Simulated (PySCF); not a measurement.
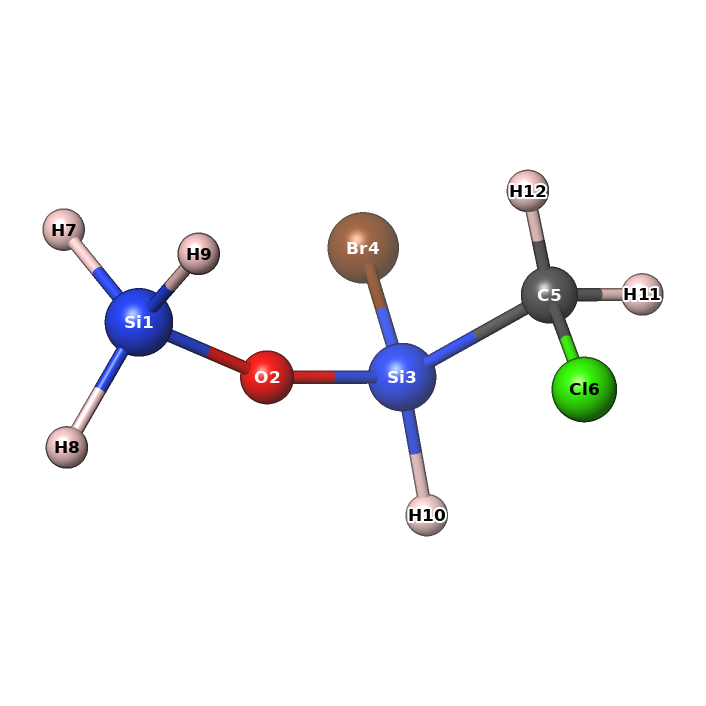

Depth is shown by fading: the farther an atom, the more it takes the colour of the background. The geometry was computed by an optimisation with GFN2-xTB. No frequency run is at hand to confirm it as a minimum.

Q: Find the stereocentres and stereogenic double bonds.

A: Centres: Si3.

Q: Assign CIP descriptors.

A: Si3: S (priorities Br4 > O2 > C5 > H10).

Q: Give a SMILES with the stereochemistry.

A: [SiH3]O[Si@@H](Br)CCl

The TDDFT CAM-B3LYP/def2-SVPD run behind this (12 atoms in its input) needed 74 s of wall time on one thread of Intel Xeon Platinum 8375C, with a peak memory of 0.95 GiB. The host was shared with other jobs, which can slow a run.
